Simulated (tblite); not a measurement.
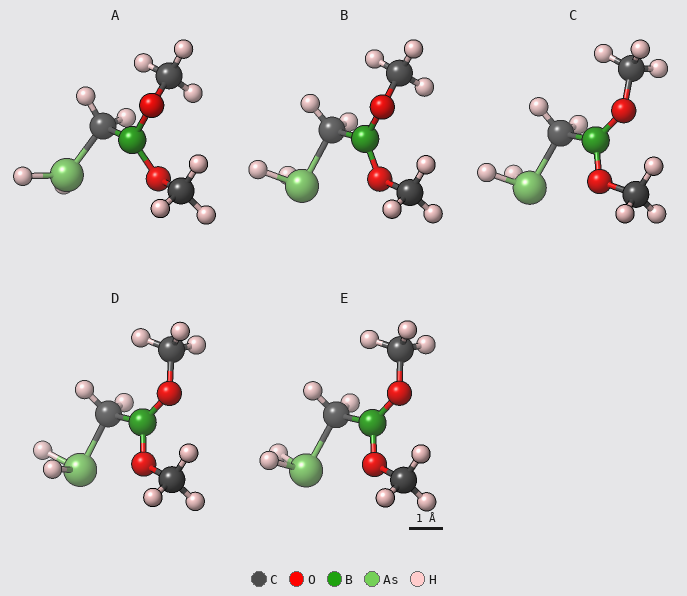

5 geometries from one relaxation of C$_{3}$H$_{10}$AsBO$_{2}$, in shuffled order. Style: ball-and-stick. Shown at a tilt.

Theory: GFN2-xTB geometry optimisation, gas phase (tblite 0.8.0). 

Q: Put them in the order of the run, from the start to the converged end.

A: A, B, C, E, D. They are steps 0, 10, 24, 54, 94, at +67.4 kcal/mol, +13.0 kcal/mol, +3.61 kcal/mol, +1.07 kcal/mol relative to the last. An H atom moves most after the best rigid fit: 1.03 Å. Largest moves by element: H 1.03 Å, O 0.80 Å, As 0.59 Å, B 0.47 Å, C 0.37 Å. Some distances before and after: As–O 3.194 → 2.769 Å, B–O 1.466 → 1.356 Å, As–C 1.936 → 1.982 Å, As–H 1.541 → 1.500 Å. Bond angles that change, for instance: H–As–H 113.0° → 88.4°, C–As–H 115.7° → 95.0°, C–As–H 114.2° → 94.7°. Among other motions, groups turn about C–O by about 55°, C–O by about 30°. After 94 geometry steps the energy has fallen by 67.4 kcal/mol.

Run time: the GFN2-xTB geometry optimisation behind this (17 atoms in its input) took 0.95 s of wall time on one thread of Arm Neoverse N1, with a peak memory of 0.18 GiB. The host was shared, so the time is rough.
